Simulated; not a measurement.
# C13H28MoO3: what the fields show

The calculation's input:

```
crystal:
  periodic: [false, false, false]
  atoms:
    - {symbol: Mo, position_ang: [0.026620, 0.019037, -0.291963]}
    - {symbol: C, position_ang: [-0.070547, -0.003771, 1.451367]}
    - {symbol: H, position_ang: [-0.132229, -0.018068, 2.552815]}
    - {symbol: O, position_ang: [1.606511, 0.940485, -0.737853]}
    - {symbol: C, position_ang: [2.693824, 1.607210, -0.060186]}
    - {symbol: C, position_ang: [3.408475, 0.594124, 0.842179]}
    - {symbol: C, position_ang: [3.623851, 2.113702, -1.170688]}
    - {symbol: C, position_ang: [2.122119, 2.771071, 0.758554]}
    - {symbol: H, position_ang: [4.268355, 1.062470, 1.362940]}
    - {symbol: H, position_ang: [2.704348, 0.201655, 1.603272]}
    - {symbol: H, position_ang: [3.784552, -0.258635, 0.241528]}
    - {symbol: H, position_ang: [3.993184, 1.264964, -1.779848]}
    - {symbol: H, position_ang: [4.497268, 2.646409, -0.742754]}
    - {symbol: H, position_ang: [3.080517, 2.809679, -1.840200]}
    - {symbol: H, position_ang: [1.410985, 2.386705, 1.517431]}
    - {symbol: H, position_ang: [1.580165, 3.477215, 0.097416]}
    - {symbol: H, position_ang: [2.929096, 3.326737, 1.278237]}
    - {symbol: O, position_ang: [-1.510877, 0.911218, -0.910953]}
    - {symbol: C, position_ang: [-2.710676, 1.500842, -0.364823]}
    - {symbol: C, position_ang: [-2.319375, 2.605377, 0.623730]}
    - {symbol: C, position_ang: [-3.471442, 2.077143, -1.566494]}
    - {symbol: C, position_ang: [-3.522136, 0.398926, 0.328478]}
    - {symbol: H, position_ang: [-3.219646, 3.091740, 1.051271]}
    - {symbol: H, position_ang: [-1.719921, 2.178561, 1.452848]}
    - {symbol: H, position_ang: [-1.710088, 3.379997, 0.115482]}
    - {symbol: H, position_ang: [-2.854832, 2.840442, -2.081517]}
    - {symbol: H, position_ang: [-4.420718, 2.550632, -1.243424]}
    - {symbol: H, position_ang: [-3.707655, 1.274806, -2.293381]}
    - {symbol: H, position_ang: [-2.936481, -0.035382, 1.163881]}
    - {symbol: H, position_ang: [-3.761340, -0.411730, -0.389280]}
    - {symbol: H, position_ang: [-4.473504, 0.799231, 0.734211]}
    - {symbol: O, position_ang: [0.073035, -1.776790, -0.854700]}
    - {symbol: C, position_ang: [0.060148, -3.092290, -0.258443]}
    - {symbol: C, position_ang: [1.292359, -3.234989, 0.643282]}
    - {symbol: C, position_ang: [-1.235566, -3.258404, 0.544601]}
    - {symbol: C, position_ang: [0.114595, -4.078251, -1.432787]}
    - {symbol: H, position_ang: [1.335469, -4.243737, 1.101919]}
    - {symbol: H, position_ang: [2.219682, -3.076981, 0.056418]}
    - {symbol: H, position_ang: [1.258387, -2.478876, 1.453355]}
    - {symbol: H, position_ang: [-1.278354, -2.503534, 1.355313]}
    - {symbol: H, position_ang: [-1.295749, -4.268681, 0.997873]}
    - {symbol: H, position_ang: [-2.117359, -3.115662, -0.112228]}
    - {symbol: H, position_ang: [1.034372, -3.916128, -2.028977]}
    - {symbol: H, position_ang: [-0.759447, -3.932456, -2.098074]}
    - {symbol: H, position_ang: [0.110077, -5.126030, -1.069861]}
basis:
  gaussian: {orbitals: def2-TZVP, fitting: {mean_field: def2-universal-jkfit}, initial_orbitals: start.molden}
hamiltonian: {xc: pbe0, dispersion: d4}
scf: {omitted_lower_state_checks: [starts]}
output: {orbitals: {seedname: orbitals}}
```

Command:

```sh
dft run in.yaml --threads 2 --pin off --events-out ev --progress --plain --max-ram 32768MiB --backend cuda --devices 0, --max-vram 18GiB
```

Geometry: PBE-D4/def2-SVP; core potentials replace the inner electrons of Mo.

These are results of an electronic-structure code, RKS PBE0-D4/def2-TZVP, not measurements.

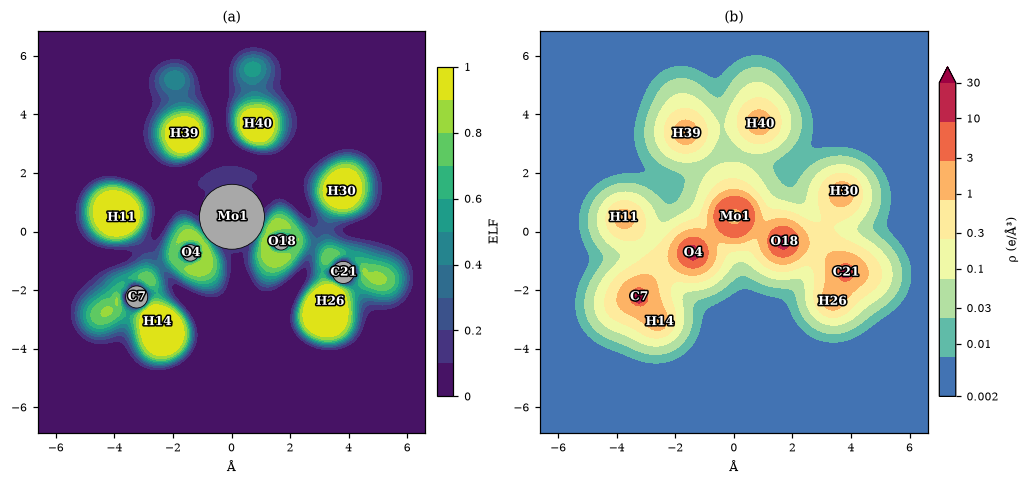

Figure 1. (a) ELF; (b) electron density on the plane of atoms O4, Mo1 and O18. Grey discs cover the atomic cores in the ELF map.

**Interpret the plot.**

The section cuts through Mo, O, C and H sites. Mo–O (1.88 Å): the density is about 1.1 e/Å³ at the midpoint; the ELF peaks at about 0.80 in the valence shell of O, 0.5 Å from its nucleus, and drops to about 0.25 between the two atoms. C–H (1.11 Å): the density is about 1.9 e/Å³ at the midpoint; the ELF climbs to about 1 towards the hydrogen, as it does in any bond to H; a covalent bond by its length.

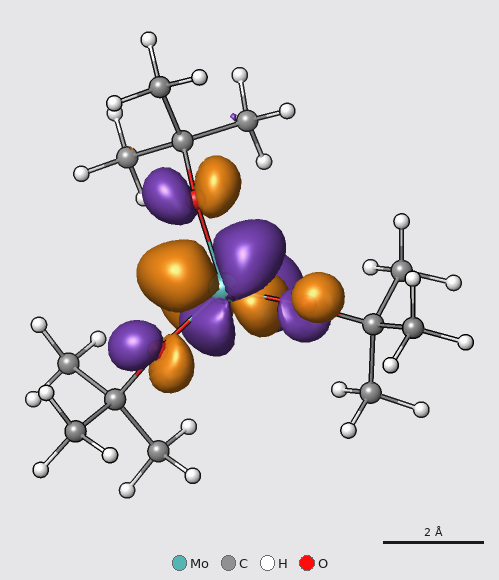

Figure 2. The LUMO at ±0.1 Å⁻³ᐟ² (orange and purple are the two phases), seen at a tilt.

**Where does this orbital lie, and at what energy?**

By Hirshfeld shares it lies mainly on Mo1 (about 55 %), C2 (about 10 %), O32 (about 10 %) and O18 (about 5 %). Its energy is −0.72 eV.

Timing: the PBE0-D4/def2-TZVP single point behind this (45 atoms in its input) took 16 s (wall time) on one NVIDIA H100 GPU, with 2 threads of AMD EPYC 7R13. The host and GPU were shared, and the program was a development build.
